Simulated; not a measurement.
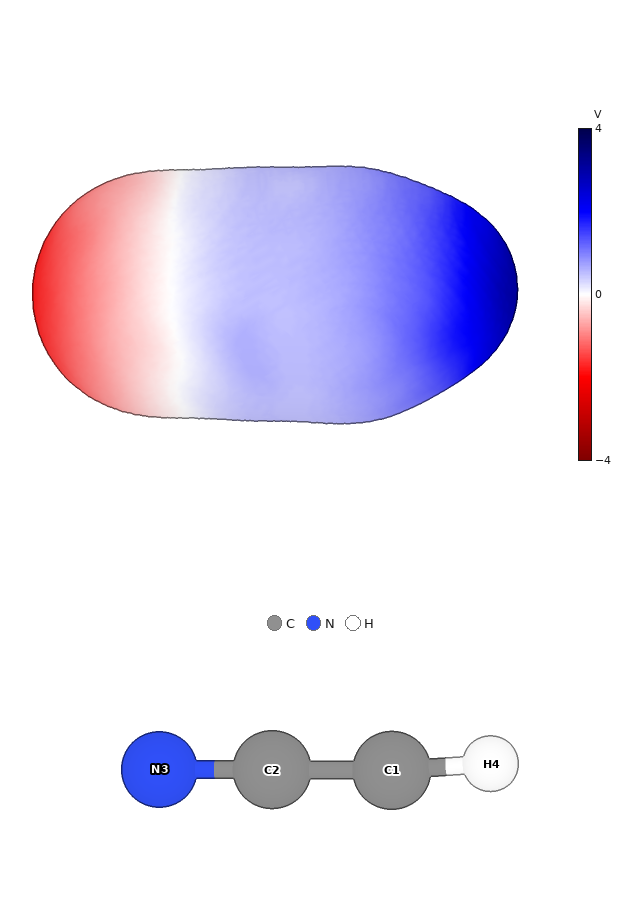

*C$_{2}$HN (SMILES [CH]C#N) (triplet). The molecular electrostatic potential painted on the density surface at 0.004 e/bohr³, seen across its widest extent; red is negative and blue positive. The bare structure is drawn below in the same view.*

Geometry: GFN2-xTB; ⟨S²⟩ = 2.34, above the pure value of 2.00.

Theory: isolated molecule in a Gaussian basis; Hartree-Fock.

```xyz
4

C     0.5575   -0.3607    0.1132
C    -0.5126    0.2977   -0.0830
N    -1.5234    0.9143   -0.2641
H     1.4785   -0.8513    0.2339
```

Describe the electrostatic potential map.

The most negative region (about −1.8 V) lies over N3, the most positive (about +3.0 V) over H4. N3 is a likely acceptor of a hydrogen bond.

Run time: the run behind this (4 atoms in its input) needed 1.4 s of wall time on one thread of AMD EPYC 9R45 (Zen 5). The host was shared, and the program was a development build.
